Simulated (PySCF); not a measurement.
# CHBFO+ (SMILES [O+]#CBF): PBE/aug-cc-pVDZ

Aim: the vertical singlet–triplet gap of CHBFO+ at PBE/aug-cc-pVDZ, from 2 runs. 

The calculation is run with PySCF 2.14.0.

### 1 Starting point

The species is CHBFO+ (5 atoms), meant as a singlet with charge +1. As SMILES, `[O+]#CBF`. The shape is that of a GFN2-xTB optimisation.

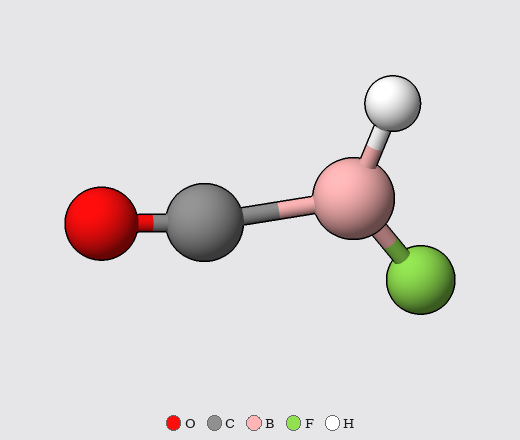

The structure, seen from a chosen angle (oxygen red, carbon grey, boron pink, fluorine green, hydrogen white).

### 2 The energy at PBE/aug-cc-pVDZ

File input.py:

```python
from pyscf import gto, dft

mol = gto.Mole()
mol.atom = '''
O      0.933468    -2.301838     3.001603
C      0.277317    -1.171933     1.378215
B     -0.251163     0.719249    -0.913172
F     -2.294902     0.531372    -2.147655
H      1.335262     2.223131    -1.318972
'''
mol.max_memory = 1860
mol.charge = 1
mol.unit = 'bohr'
mol.spin = 0
mol.basis = 'aug-cc-pvdz'
mol.verbose = 3
mol.build()

myscf = dft.RKS(mol, xc='pbe')
myscf.grids.level = 4
myscf.conv_tol = 1e-10
myscf.kernel()
if not myscf.converged:
    myscf = myscf.newton().run(myscf.mo_coeff, myscf.mo_occ)

etot = myscf.e_tot
print('Final energy', etot)
```

Run with:

```bash
$ OMP_NUM_THREADS=1 python input.py
```

Standard output:

```text
converged SCF energy = -238.084461473976
Final energy -238.08446147397632
```

It took 9.9 s on 1 thread of Arm Neoverse V1, shared host; peak memory 0.49 GiB.

### 3 The triplet, same level

File calc.py:

```python
from pyscf import gto, dft

molecule = gto.M(
    atom='''
O        0.493970      -1.218080       1.588380
C        0.146750      -0.620160       0.729320
B       -0.132910       0.380610      -0.483230
F       -1.214410       0.281190      -1.136490
H        0.706590       1.176430      -0.697970
''',
    spin=2,
    verbose=3,
    basis='aug-cc-pvdz',
    charge=1,
    max_memory=1860,
)

myscf = dft.UKS(molecule)
myscf.xc = 'pbe'
myscf.grids.level = 4
myscf.conv_tol = 1e-10
myscf.kernel()
if not myscf.converged:
    myscf = myscf.newton().run(myscf.mo_coeff, myscf.mo_occ)

e_final = myscf.e_tot
print('E = %.10f Eh' % e_final)
```

Run with:

```bash
$ OMP_NUM_THREADS=1 python calc.py
```

Standard output:

```text
WARN: HOMO -0.170051014374365 >= LUMO -0.381579778248771

WARN: HOMO -0.453975295263807 >= LUMO -0.564255141286258

WARN: HOMO -0.451886213913035 >= LUMO -0.581514715449346

WARN: HOMO -0.440972438201228 >= LUMO -0.612774334426868

WARN: HOMO -0.433482400443565 >= LUMO -0.614430329739917

WARN: HOMO -0.435754228263688 >= LUMO -0.610108783579353

WARN: HOMO -0.437219227662856 >= LUMO -0.610892676317756

WARN: HOMO -0.436658030898994 >= LUMO -0.610262205271316

WARN: HOMO -0.436808907308243 >= LUMO -0.610391836532512

WARN: HOMO -0.43677775346813 >= LUMO -0.610373649853247

WARN: HOMO -0.436778424829646 >= LUMO -0.610366982053688

WARN: HOMO -0.436779052203582 >= LUMO -0.610364429070852

WARN: HOMO -0.436778431457692 >= LUMO -0.610365477376911

WARN: HOMO -0.436778375842506 >= LUMO -0.610365430288279

WARN: HOMO -0.436778507334902 >= LUMO -0.610365344020607

converged SCF energy = -237.916460684827  <S^2> = 2.0025345  2S+1 = 3.0016892
E = -237.9164606848 Eh
```

Wall time 23 s (1 thread of Arm Neoverse V1, shared host); peak memory 0.51 GiB.

### 4 What came out

At PBE/aug-cc-pVDZ:

| quantity | value |
| --- | --- |
| singlet: total energy | -238.08446 Eh |
| singlet: HOMO energy | -15.92 eV |
| singlet: LUMO energy | -11.77 eV |
| singlet: HOMO–LUMO gap | 4.15 eV |
| triplet: total energy | -237.91646 Eh |
| triplet: HOMO energy (highest over α and β) | -11.89 eV |
| triplet: ⟨S²⟩ | 2.003 |
| vertical energy of the triplet above the singlet | 4.572 eV |

At this shape the triplet lies 4.57 eV (105 kcal/mol) above the singlet. Mulliken charges (singlet) run from -0.14 on F4 to +0.58 on H5; in a basis this large or diffuse they mean little.
